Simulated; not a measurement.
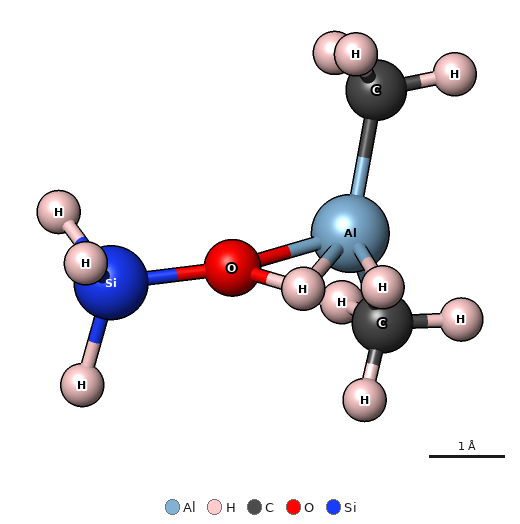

Figure 1. The input geometry (ball-and-stick view, seen at a tilt). Sticks mark near contacts. Bond lengths as drawn: Al–C 1.97 Å, Al–H 1.78 to 1.82 Å, Al–O 1.88 Å, C–H 1.09 to 1.10 Å, H–O 1.19 Å, H–Si 1.48 Å and O–Si 1.66 Å.

**C$_{2}$H$_{11}$AlOSi: molecular dynamics (part 1 of 5)**

System: C$_{2}$H$_{11}$AlOSi.
Method: RHF/def2-SVP.

It belongs to a series of runs on one base structure; here: dynamics from the highest image of the converged band.

Input
```yaml
crystal:
  periodic: [false, false, false]
  atoms:
    - { symbol: Al, position_ang: [0.225487, -0.361137, -0.667343] }
    - { symbol: H, position_ang: [1.898766, 0.252943, -0.623765] }
    - { symbol: C, position_ang: [0.153107, -2.276822, -0.227388] }
    - { symbol: C, position_ang: [-0.804798, 0.466311, -2.123823] }
    - { symbol: H, position_ang: [1.421056, 0.674674, 0.236897] }
    - { symbol: O, position_ang: [0.400625, 0.74165, 0.844653] }
    - { symbol: Si, position_ang: [-0.054882, 1.492322, 2.257779] }
    - { symbol: H, position_ang: [0.827357, -2.542997, 0.592047] }
    - { symbol: H, position_ang: [-0.856998, -2.581284, 0.070391] }
    - { symbol: H, position_ang: [0.425111, -2.897017, -1.087912] }
    - { symbol: H, position_ang: [-1.88359, 0.365335, -1.958554] }
    - { symbol: H, position_ang: [-0.591286, 1.533819, -2.232285] }
    - { symbol: H, position_ang: [-0.590147, -0.008756, -3.086921] }
    - { symbol: H, position_ang: [0.380218, 0.689624, 3.419672] }
    - { symbol: H, position_ang: [0.576374, 2.826612, 2.319586] }
    - { symbol: H, position_ang: [-1.526498, 1.624726, 2.266964] }
basis:
  gaussian: { orbitals: def2-SVP }
hamiltonian:
  xc: hf
md:
  timestep: 0.5
  n_steps: 200
  ensemble: nve
  temperature: 100.0
  initial_velocities: maxwell_boltzmann
  seed: 9273
```

Run as:
```bash
dft run input.yaml --threads 2 --pin off --max-ram 3072MiB --backend cpu --events-out ev --progress --plain --runs-dir out
```

The program's output
```
Engine: dft, aarch64-unknown-linux-gnu
Functional definition: HF
  exchange = exact_x
  correlation = 0
1408 factors; integrals over basis functions are off by at most 5.2e-4 eV
mean field evaluation 1: about -18705.9664 eV, gradient 4.2e1 eV
mean field evaluation 2: about -18706.0148 eV, gradient 4.2e1 eV
mean field evaluation 4: about -18710.3283 eV, gradient 4.7e0 eV
mean field evaluation 8: about -18710.3947 eV, gradient 1.6e-4 eV
mean field -18710.39467529 eV, -687.5943219560 hartree, gradient 2.3e-5 eV, S^2 0.000000; 0 other end points of the search recorded, 0 dependent functions left out
the calculation of the forces begins
reference -18710.39467529 eV, -687.5943219560 hartree; 29, 29 occupied and 104, 104 virtual orbitals, 1408 factors
md step     0: t =     0.00 fs  T =   100.0 K  F+E_penalty+E_count = -18710.39467529 eV  E_kin = 0.180964 eV  conserved = -18710.21371129 eV  (31 SCF iters)
these checks for a lower state are left out or cut short: starts, cluster_reference, orbital_swaps, neighbouring_geometries, increment
1408 factors; integrals over basis functions are off by at most 5.3e-4 eV
mean field evaluation 16: about -18710.3911 eV, gradient 1.8e-3 eV
mean field -18710.39106103 eV, -687.5941891342 hartree, gradient 1.8e-5 eV, S^2 0.000000; 0 other end points of the search recorded, 0 dependent functions left out
the calculation of the forces begins
reference -18710.39106103 eV, -687.5941891342 hartree; 29, 29 occupied and 104, 104 virtual orbitals, 1408 factors
md step     1: t =     0.50 fs  T =    98.0 K  F+E_penalty+E_count = -18710.39106103 eV  E_kin = 0.177395 eV  conserved = -18710.21366623 eV  (34 SCF iters)
[... from here on the SCF iterations and repeated set-up lines of each step are left out, up to the last step ...]
md step     2: t =     1.00 fs  T =    92.5 K  F+E_penalty+E_count = -18710.38101088 eV  E_kin = 0.167477 eV  conserved = -18710.21353407 eV  (33 SCF iters)
md step     3: t =     1.50 fs  T =    84.7 K  F+E_penalty+E_count = -18710.36661179 eV  E_kin = 0.153262 eV  conserved = -18710.21335004 eV  (33 SCF iters)
md step     4: t =     2.00 fs  T =    76.0 K  F+E_penalty+E_count = -18710.35076037 eV  E_kin = 0.137596 eV  conserved = -18710.21316420 eV  (25 SCF iters)
md step     5: t =     2.50 fs  T =    68.2 K  F+E_penalty+E_count = -18710.33637886 eV  E_kin = 0.123354 eV  conserved = -18710.21302511 eV  (25 SCF iters)
md step     6: t =     3.00 fs  T =    62.3 K  F+E_penalty+E_count = -18710.32565811 eV  E_kin = 0.112695 eV  conserved = -18710.21296293 eV  (25 SCF iters)
md step     7: t =     3.50 fs  T =    58.9 K  F+E_penalty+E_count = -18710.31958731 eV  E_kin = 0.106607 eV  conserved = -18710.21297986 eV  (25 SCF iters)
md step     8: t =     4.00 fs  T =    57.9 K  F+E_penalty+E_count = -18710.31791681 eV  E_kin = 0.104865 eV  conserved = -18710.21305195 eV  (25 SCF iters)
md step     9: t =     4.50 fs  T =    58.8 K  F+E_penalty+E_count = -18710.31952667 eV  E_kin = 0.106386 eV  conserved = -18710.21314074 eV  (25 SCF iters)
md step    10: t =     5.00 fs  T =    60.7 K  F+E_penalty+E_count = -18710.32302481 eV  E_kin = 0.109816 eV  conserved = -18710.21320843 eV  (33 SCF iters)
md step    11: t =     5.50 fs  T =    63.1 K  F+E_penalty+E_count = -18710.32734083 eV  E_kin = 0.114110 eV  conserved = -18710.21323037 eV  (33 SCF iters)
md step    12: t =     6.00 fs  T =    65.7 K  F+E_penalty+E_count = -18710.33211981 eV  E_kin = 0.118919 eV  conserved = -18710.21320116 eV  (33 SCF iters)
md step    13: t =     6.50 fs  T =    68.9 K  F+E_penalty+E_count = -18710.33781676 eV  E_kin = 0.124682 eV  conserved = -18710.21313443 eV  (33 SCF iters)
md step    14: t =     7.00 fs  T =    73.2 K  F+E_penalty+E_count = -18710.34549516 eV  E_kin = 0.132438 eV  conserved = -18710.21305766 eV  (33 SCF iters)
md step    15: t =     7.50 fs  T =    79.2 K  F+E_penalty+E_count = -18710.35641338 eV  E_kin = 0.143409 eV  conserved = -18710.21300424 eV  (33 SCF iters)
md step    16: t =     8.00 fs  T =    87.6 K  F+E_penalty+E_count = -18710.37152323 eV  E_kin = 0.158517 eV  conserved = -18710.21300614 eV  (32 SCF iters)
md step    17: t =     8.50 fs  T =    98.3 K  F+E_penalty+E_count = -18710.39100333 eV  E_kin = 0.177916 eV  conserved = -18710.21308777 eV  (32 SCF iters)
md step    18: t =     9.00 fs  T =   110.9 K  F+E_penalty+E_count = -18710.41392688 eV  E_kin = 0.200665 eV  conserved = -18710.21326166 eV  (32 SCF iters)
md step    19: t =     9.50 fs  T =   124.1 K  F+E_penalty+E_count = -18710.43814958 eV  E_kin = 0.224635 eV  conserved = -18710.21351488 eV  (32 SCF iters)
md step    20: t =    10.00 fs  T =   136.4 K  F+E_penalty+E_count = -18710.46058463 eV  E_kin = 0.246792 eV  conserved = -18710.21379214 eV  (32 SCF iters)
md step    21: t =    10.50 fs  T =   146.0 K  F+E_penalty+E_count = -18710.47813054 eV  E_kin = 0.264159 eV  conserved = -18710.21397140 eV  (30 SCF iters)
md step    22: t =    11.00 fs  T =   152.3 K  F+E_penalty+E_count = -18710.48949509 eV  E_kin = 0.275609 eV  conserved = -18710.21388577 eV  (30 SCF iters)
md step    23: t =    11.50 fs  T =   156.9 K  F+E_penalty+E_count = -18710.49746828 eV  E_kin = 0.284022 eV  conserved = -18710.21344667 eV  (30 SCF iters)
md step    24: t =    12.00 fs  T =   164.1 K  F+E_penalty+E_count = -18710.50978076 eV  E_kin = 0.296943 eV  conserved = -18710.21283777 eV  (30 SCF iters)
md step    25: t =    12.50 fs  T =   178.7 K  F+E_penalty+E_count = -18710.53598001 eV  E_kin = 0.323445 eV  conserved = -18710.21253509 eV  (30 SCF iters)
md step    26: t =    13.00 fs  T =   203.1 K  F+E_penalty+E_count = -18710.58046557 eV  E_kin = 0.367532 eV  conserved = -18710.21293347 eV  (31 SCF iters)
md step    27: t =    13.50 fs  T =   233.8 K  F+E_penalty+E_count = -18710.63706169 eV  E_kin = 0.423159 eV  conserved = -18710.21390292 eV  (31 SCF iters)
md step    28: t =    14.00 fs  T =   263.2 K  F+E_penalty+E_count = -18710.69112509 eV  E_kin = 0.476265 eV  conserved = -18710.21486025 eV  (29 SCF iters)
md step    29: t =    14.50 fs  T =   283.4 K  F+E_penalty+E_count = -18710.72809372 eV  E_kin = 0.512808 eV  conserved = -18710.21528593 eV  (30 SCF iters)
md step    30: t =    15.00 fs  T =   290.8 K  F+E_penalty+E_count = -18710.74128717 eV  E_kin = 0.526226 eV  conserved = -18710.21506092 eV  (29 SCF iters)
md step    31: t =    15.50 fs  T =   287.1 K  F+E_penalty+E_count = -18710.73397996 eV  E_kin = 0.519587 eV  conserved = -18710.21439287 eV  (30 SCF iters)
md step    32: t =    16.00 fs  T =   277.9 K  F+E_penalty+E_count = -18710.71646677 eV  E_kin = 0.502874 eV  conserved = -18710.21359304 eV  (30 SCF iters)
md step    33: t =    16.50 fs  T =   269.9 K  F+E_penalty+E_count = -18710.70128868 eV  E_kin = 0.488356 eV  conserved = -18710.21293291 eV  (31 SCF iters)
md step    34: t =    17.00 fs  T =   268.7 K  F+E_penalty+E_count = -18710.69888431 eV  E_kin = 0.486280 eV  conserved = -18710.21260407 eV  (31 SCF iters)
md step    35: t =    17.50 fs  T =   277.3 K  F+E_penalty+E_count = -18710.71445447 eV  E_kin = 0.501737 eV  conserved = -18710.21271746 eV  (30 SCF iters)
md step    36: t =    18.00 fs  T =   294.5 K  F+E_penalty+E_count = -18710.74619143 eV  E_kin = 0.532903 eV  conserved = -18710.21328796 eV  (30 SCF iters)
md step    37: t =    18.50 fs  T =   315.5 K  F+E_penalty+E_count = -18710.78517464 eV  E_kin = 0.570989 eV  conserved = -18710.21418579 eV  (30 SCF iters)
md step    38: t =    19.00 fs  T =   333.0 K  F+E_penalty+E_count = -18710.81766563 eV  E_kin = 0.602590 eV  conserved = -18710.21507605 eV  (30 SCF iters)
md step    39: t =    19.50 fs  T =   339.9 K  F+E_penalty+E_count = -18710.83054422 eV  E_kin = 0.615095 eV  conserved = -18710.21544941 eV  (30 SCF iters)
md step    40: t =    20.00 fs  T =   333.8 K  F+E_penalty+E_count = -18710.81904783 eV  E_kin = 0.604140 eV  conserved = -18710.21490743 eV  (29 SCF iters)
md step    41: t =    20.50 fs  T =   319.7 K  F+E_penalty+E_count = -18710.79222391 eV  E_kin = 0.578552 eV  conserved = -18710.21367208 eV  (29 SCF iters)
md step    42: t =    21.00 fs  T =   307.4 K  F+E_penalty+E_count = -18710.76893062 eV  E_kin = 0.556216 eV  conserved = -18710.21271439 eV  (32 SCF iters)
md step    43: t =    21.50 fs  T =   304.2 K  F+E_penalty+E_count = -18710.76344900 eV  E_kin = 0.550558 eV  conserved = -18710.21289065 eV  (30 SCF iters)
md step    44: t =    22.00 fs  T =   309.1 K  F+E_penalty+E_count = -18710.77325225 eV  E_kin = 0.559305 eV  conserved = -18710.21394713 eV  (30 SCF iters)
md step    45: t =    22.50 fs  T =   313.7 K  F+E_penalty+E_count = -18710.78249031 eV  E_kin = 0.567626 eV  conserved = -18710.21486468 eV  (30 SCF iters)
md step    46: t =    23.00 fs  T =   310.4 K  F+E_penalty+E_count = -18710.77664212 eV  E_kin = 0.561654 eV  conserved = -18710.21498774 eV  (30 SCF iters)
md step    47: t =    23.50 fs  T =   297.5 K  F+E_penalty+E_count = -18710.75270452 eV  E_kin = 0.538291 eV  conserved = -18710.21441332 eV  (30 SCF iters)
md step    48: t =    24.00 fs  T =   279.0 K  F+E_penalty+E_count = -18710.71854901 eV  E_kin = 0.504959 eV  conserved = -18710.21358992 eV  (30 SCF iters)
md step    49: t =    24.50 fs  T =   261.7 K  F+E_penalty+E_count = -18710.68646360 eV  E_kin = 0.473559 eV  conserved = -18710.21290426 eV  (31 SCF iters)
md step    50: t =    25.00 fs  T =   251.2 K  F+E_penalty+E_count = -18710.66706209 eV  E_kin = 0.454506 eV  conserved = -18710.21255586 eV  (31 SCF iters)
md step    51: t =    25.50 fs  T =   250.5 K  F+E_penalty+E_count = -18710.66585525 eV  E_kin = 0.453251 eV  conserved = -18710.21260405 eV  (30 SCF iters)
md step    52: t =    26.00 fs  T =   259.2 K  F+E_penalty+E_count = -18710.68208736 eV  E_kin = 0.469058 eV  conserved = -18710.21302930 eV  (31 SCF iters)
md step    53: t =    26.50 fs  T =   273.7 K  F+E_penalty+E_count = -18710.70902433 eV  E_kin = 0.495282 eV  conserved = -18710.21374265 eV  (31 SCF iters)
md step    54: t =    27.00 fs  T =   287.9 K  F+E_penalty+E_count = -18710.73556782 eV  E_kin = 0.521034 eV  conserved = -18710.21453406 eV  (30 SCF iters)
md step    55: t =    27.50 fs  T =   295.5 K  F+E_penalty+E_count = -18710.74981629 eV  E_kin = 0.534781 eV  conserved = -18710.21503481 eV  (30 SCF iters)
md step    56: t =    28.00 fs  T =   292.9 K  F+E_penalty+E_count = -18710.74487716 eV  E_kin = 0.530047 eV  conserved = -18710.21482966 eV  (30 SCF iters)
md step    57: t =    28.50 fs  T =   282.4 K  F+E_penalty+E_count = -18710.72483949 eV  E_kin = 0.510998 eV  conserved = -18710.21384192 eV  (30 SCF iters)
md step    58: t =    29.00 fs  T =   272.1 K  F+E_penalty+E_count = -18710.70517642 eV  E_kin = 0.492464 eV  conserved = -18710.21271271 eV  (30 SCF iters)
md step    59: t =    29.50 fs  T =   271.0 K  F+E_penalty+E_count = -18710.70279507 eV  E_kin = 0.490345 eV  conserved = -18710.21244977 eV  (31 SCF iters)
md step    60: t =    30.00 fs  T =   280.8 K  F+E_penalty+E_count = -18710.72151641 eV  E_kin = 0.508165 eV  conserved = -18710.21335131 eV  (30 SCF iters)
md step    61: t =    30.50 fs  T =   294.7 K  F+E_penalty+E_count = -18710.74791100 eV  E_kin = 0.533286 eV  conserved = -18710.21462507 eV  (30 SCF iters)
md step    62: t =    31.00 fs  T =   302.4 K  F+E_penalty+E_count = -18710.76258273 eV  E_kin = 0.547282 eV  conserved = -18710.21530095 eV  (29 SCF iters)
md step    63: t =    31.50 fs  T =   298.1 K  F+E_penalty+E_count = -18710.75452036 eV  E_kin = 0.539431 eV  conserved = -18710.21508898 eV  (30 SCF iters)
md step    64: t =    32.00 fs  T =   282.8 K  F+E_penalty+E_count = -18710.72610337 eV  E_kin = 0.511795 eV  conserved = -18710.21430809 eV  (32 SCF iters)
md step    65: t =    32.50 fs  T =   262.7 K  F+E_penalty+E_count = -18710.68887183 eV  E_kin = 0.475451 eV  conserved = -18710.21342106 eV  (30 SCF iters)
md step    66: t =    33.00 fs  T =   245.2 K  F+E_penalty+E_count = -18710.65650962 eV  E_kin = 0.443747 eV  conserved = -18710.21276240 eV  (31 SCF iters)
md step    67: t =    33.50 fs  T =   235.9 K  F+E_penalty+E_count = -18710.63939497 eV  E_kin = 0.426890 eV  conserved = -18710.21250473 eV  (31 SCF iters)
md step    68: t =    34.00 fs  T =   237.0 K  F+E_penalty+E_count = -18710.64163144 eV  E_kin = 0.428930 eV  conserved = -18710.21270125 eV  (31 SCF iters)
md step    69: t =    34.50 fs  T =   246.9 K  F+E_penalty+E_count = -18710.66009991 eV  E_kin = 0.446788 eV  conserved = -18710.21331182 eV  (31 SCF iters)
md step    70: t =    35.00 fs  T =   260.3 K  F+E_penalty+E_count = -18710.68524975 eV  E_kin = 0.471083 eV  conserved = -18710.21416700 eV  (30 SCF iters)
md step    71: t =    35.50 fs  T =   270.3 K  F+E_penalty+E_count = -18710.70406408 eV  E_kin = 0.489147 eV  conserved = -18710.21491675 eV  (30 SCF iters)
md step    72: t =    36.00 fs  T =   271.2 K  F+E_penalty+E_count = -18710.70578152 eV  E_kin = 0.490716 eV  conserved = -18710.21506583 eV  (30 SCF iters)
md step    73: t =    36.50 fs  T =   262.5 K  F+E_penalty+E_count = -18710.68937998 eV  E_kin = 0.475101 eV  conserved = -18710.21427948 eV  (29 SCF iters)
md step    74: t =    37.00 fs  T =   251.4 K  F+E_penalty+E_count = -18710.66791890 eV  E_kin = 0.455014 eV  conserved = -18710.21290460 eV  (29 SCF iters)
md step    75: t =    37.50 fs  T =   249.0 K  F+E_penalty+E_count = -18710.66254180 eV  E_kin = 0.450518 eV  conserved = -18710.21202389 eV  (30 SCF iters)
md step    76: t =    38.00 fs  T =   261.9 K  F+E_penalty+E_count = -18710.68641229 eV  E_kin = 0.473947 eV  conserved = -18710.21246485 eV  (30 SCF iters)
md step    77: t =    38.50 fs  T =   286.9 K  F+E_penalty+E_count = -18710.73293511 eV  E_kin = 0.519115 eV  conserved = -18710.21381988 eV  (30 SCF iters)
md step    78: t =    39.00 fs  T =   313.1 K  F+E_penalty+E_count = -18710.78152543 eV  E_kin = 0.566563 eV  conserved = -18710.21496247 eV  (30 SCF iters)
md step    79: t =    39.50 fs  T =   330.9 K  F+E_penalty+E_count = -18710.81396836 eV  E_kin = 0.598726 eV  conserved = -18710.21524231 eV  (30 SCF iters)
md step    80: t =    40.00 fs  T =   337.0 K  F+E_penalty+E_count = -18710.82468884 eV  E_kin = 0.609898 eV  conserved = -18710.21479085 eV  (31 SCF iters)
md step    81: t =    40.50 fs  T =   334.6 K  F+E_penalty+E_count = -18710.81962204 eV  E_kin = 0.605559 eV  conserved = -18710.21406261 eV  (31 SCF iters)
md step    82: t =    41.00 fs  T =   329.5 K  F+E_penalty+E_count = -18710.80962640 eV  E_kin = 0.596200 eV  conserved = -18710.21342669 eV  (31 SCF iters)
md step    83: t =    41.50 fs  T =   326.9 K  F+E_penalty+E_count = -18710.80459051 eV  E_kin = 0.591518 eV  conserved = -18710.21307283 eV  (31 SCF iters)
md step    84: t =    42.00 fs  T =   329.9 K  F+E_penalty+E_count = -18710.81012957 eV  E_kin = 0.597060 eV  conserved = -18710.21306971 eV  (31 SCF iters)
md step    85: t =    42.50 fs  T =   338.7 K  F+E_penalty+E_count = -18710.82628805 eV  E_kin = 0.612867 eV  conserved = -18710.21342057 eV  (31 SCF iters)
md step    86: t =    43.00 fs  T =   350.0 K  F+E_penalty+E_count = -18710.84750751 eV  E_kin = 0.633453 eV  conserved = -18710.21405480 eV  (32 SCF iters)
md step    87: t =    43.50 fs  T =   358.8 K  F+E_penalty+E_count = -18710.86399382 eV  E_kin = 0.649237 eV  conserved = -18710.21475711 eV  (31 SCF iters)
md step    88: t =    44.00 fs  T =   359.3 K  F+E_penalty+E_count = -18710.86540333 eV  E_kin = 0.650282 eV  conserved = -18710.21512162 eV  (31 SCF iters)
md step    89: t =    44.50 fs  T =   349.5 K  F+E_penalty+E_count = -18710.84719831 eV  E_kin = 0.632492 eV  conserved = -18710.21470633 eV  (31 SCF iters)
md step    90: t =    45.00 fs  T =   333.4 K  F+E_penalty+E_count = -18710.81689908 eV  E_kin = 0.603394 eV  conserved = -18710.21350494 eV  (30 SCF iters)
md step    91: t =    45.50 fs  T =   321.0 K  F+E_penalty+E_count = -18710.79331109 eV  E_kin = 0.580983 eV  conserved = -18710.21232833 eV  (30 SCF iters)
md step    92: t =    46.00 fs  T =   321.5 K  F+E_penalty+E_count = -18710.79411072 eV  E_kin = 0.581858 eV  conserved = -18710.21225252 eV  (30 SCF iters)
md step    93: t =    46.50 fs  T =   335.4 K  F+E_penalty+E_count = -18710.82040042 eV  E_kin = 0.607006 eV  conserved = -18710.21339476 eV  (30 SCF iters)
md step    94: t =    47.00 fs  T =   353.8 K  F+E_penalty+E_count = -18710.85506786 eV  E_kin = 0.640322 eV  conserved = -18710.21474577 eV  (31 SCF iters)
md step    95: t =    47.50 fs  T =   365.7 K  F+E_penalty+E_count = -18710.87720199 eV  E_kin = 0.661869 eV  conserved = -18710.21533319 eV  (30 SCF iters)
md step    96: t =    48.00 fs  T =   365.7 K  F+E_penalty+E_count = -18710.87671113 eV  E_kin = 0.661701 eV  conserved = -18710.21500981 eV  (31 SCF iters)
md step    97: t =    48.50 fs  T =   355.4 K  F+E_penalty+E_count = -18710.85739974 eV  E_kin = 0.643196 eV  conserved = -18710.21420354 eV  (31 SCF iters)
md step    98: t =    49.00 fs  T =   341.3 K  F+E_penalty+E_count = -18710.83106985 eV  E_kin = 0.617671 eV  conserved = -18710.21339927 eV  (31 SCF iters)
md step    99: t =    49.50 fs  T =   330.0 K  F+E_penalty+E_count = -18710.81005430 eV  E_kin = 0.597153 eV  conserved = -18710.21290136 eV  (31 SCF iters)
md step   100: t =    50.00 fs  T =   325.7 K  F+E_penalty+E_count = -18710.80216455 eV  E_kin = 0.589329 eV  conserved = -18710.21283574 eV  (32 SCF iters)
md step   101: t =    50.50 fs  T =   328.9 K  F+E_penalty+E_count = -18710.80844072 eV  E_kin = 0.595232 eV  conserved = -18710.21320862 eV  (32 SCF iters)
md step   102: t =    51.00 fs  T =   336.6 K  F+E_penalty+E_count = -18710.82300147 eV  E_kin = 0.609078 eV  conserved = -18710.21392396 eV  (31 SCF iters)
md step   103: t =    51.50 fs  T =   342.6 K  F+E_penalty+E_count = -18710.83476107 eV  E_kin = 0.620022 eV  conserved = -18710.21473922 eV  (31 SCF iters)
md step   104: t =    52.00 fs  T =   340.6 K  F+E_penalty+E_count = -18710.83154052 eV  E_kin = 0.616314 eV  conserved = -18710.21522686 eV  (31 SCF iters)
md step   105: t =    52.50 fs  T =   327.1 K  F+E_penalty+E_count = -18710.80684025 eV  E_kin = 0.591941 eV  conserved = -18710.21489916 eV  (30 SCF iters)
md step   106: t =    53.00 fs  T =   305.7 K  F+E_penalty+E_count = -18710.76689611 eV  E_kin = 0.553241 eV  conserved = -18710.21365492 eV  (30 SCF iters)
md step   107: t =    53.50 fs  T =   286.8 K  F+E_penalty+E_count = -18710.73128541 eV  E_kin = 0.519035 eV  conserved = -18710.21225071 eV  (32 SCF iters)
md step   108: t =    54.00 fs  T =   281.4 K  F+E_penalty+E_count = -18710.72111395 eV  E_kin = 0.509211 eV  conserved = -18710.21190298 eV  (30 SCF iters)
md step   109: t =    54.50 fs  T =   292.0 K  F+E_penalty+E_count = -18710.74146220 eV  E_kin = 0.528482 eV  conserved = -18710.21298028 eV  (30 SCF iters)
md step   110: t =    55.00 fs  T =   310.4 K  F+E_penalty+E_count = -18710.77623634 eV  E_kin = 0.561697 eV  conserved = -18710.21453979 eV  (30 SCF iters)
```

Cost: the run behind this (16 atoms in its input) took 6.9 min of wall time on 2 threads of Arm Neoverse V1, with a peak memory of 0.29 GiB. The host was shared, so the time is rough. The program was a development build.
